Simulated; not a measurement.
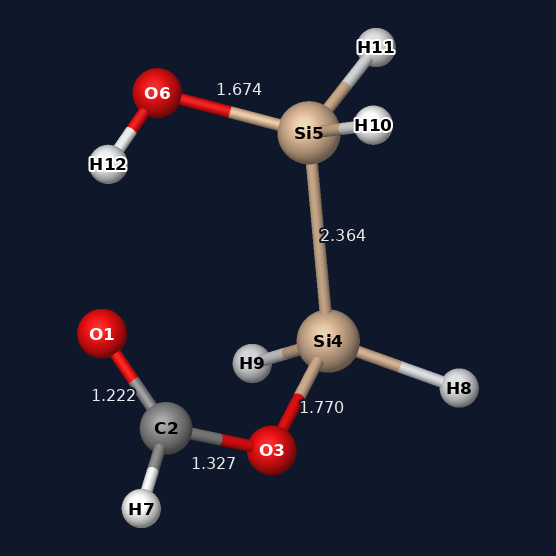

The numbers beside the sticks are distances in Å. Sticks don't show bond order. The computed structure is the end point of a PBE-D4/def2-SVP optimisation. No frequency run is at hand to confirm it as a minimum.

### Assign a bond order to each marked bond.

O1–C2 double; C2–O3 single; O3–Si4 single; Si4–Si5 single; Si5–O6 single.

### Write the SMILES.

O=CO[SiH2][SiH2]O

Run time: the calculation behind this (12 atoms in its input) took 24 s of wall time on 2 threads of AMD EPYC 7R13. The host was shared with other jobs. The program was a development build.
